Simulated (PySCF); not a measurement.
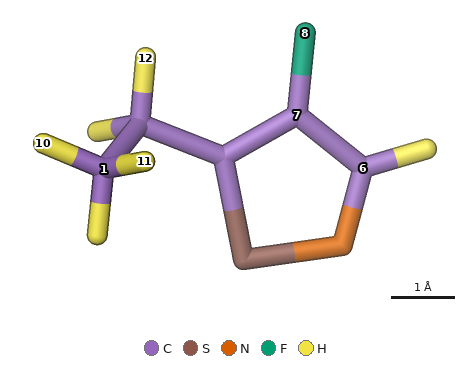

**Figure 1.** The structure (stick view, seen at a tilt; atoms are numbered from 1 in the order of the input).

# Excited-state calculation of C5H6FNS

The run: excited-state calculation of C5H6FNS. Method and program: TDDFT PW91/def2-SVPD, vertical, gas phase, core orbitals frozen in the response (PySCF 2.14.0).

The run did not end well. The geometry comes from this level: GFN2-xTB.

Input:
```
{"job": {"kind": "uv", "xc": "PW91", "basis": "def2-SVPD", "nstates": 3, "ntriplets": 5, "tda": false, "max_iter": 2, "scf": {"max_cycle": 3}}, "charge": 0, "multiplicity": 1}
C     -2.017800    -0.593619     0.585479
C     -1.095534     0.297870    -0.245424
C      0.337449     0.004933     0.023782
S      1.052088    -1.554633    -0.143321
N      2.539366    -1.075375     0.320804
C      2.563155     0.198020     0.603548
C      1.327510     0.853572     0.449284
F      1.137706     2.160538     0.690280
H     -1.846280    -1.640996     0.347450
H     -3.056821    -0.353543     0.376249
H     -1.835803    -0.445412     1.647369
H     -1.281732     1.349736    -0.016325
H     -1.303619     0.140288    -1.307604
H      3.479637     0.658149     0.926287
```

The first line tells a small driver script what to run in PySCF; the rest is the geometry in Å.

Run on 1 CPU thread, shared host.

Command:
```bash
OMP_NUM_THREADS=1 python <driver script> task.json out
```

The program's output:
```
final grid: 122616 points
cycle   1  E = -746.3395004987  dE =  1.114e+00  |g| = 5.823e-01  |ddm| = 6.576e+00
cycle   2  E = -746.1762448778  dE =  1.633e-01  |g| = 1.024e+00  |ddm| = 2.419e+00
cycle   3  E = -746.4105679315  dE = -2.343e-01  |g| = 2.036e-01  |ddm| = 1.722e+00
SCF not converged, last energy = -746.4105679315
```

What the run reported:

```csv
quantity,value
outcome,not converged
total energy,−746.410568 hartree
HOMO,−6.24 eV
LUMO,−1.92 eV
dipole moment,3.25 D
wall time,9.9 s
peak memory,0.67 GiB
```

Diagnosis:

Some settings of this run were drawn to be unusual or wrong. The run did not converge. At least one of its steps failed, so the values that rest on that step are not results.

Hardware used: one thread of Intel Xeon Platinum 8488C. The machine was shared with other jobs.
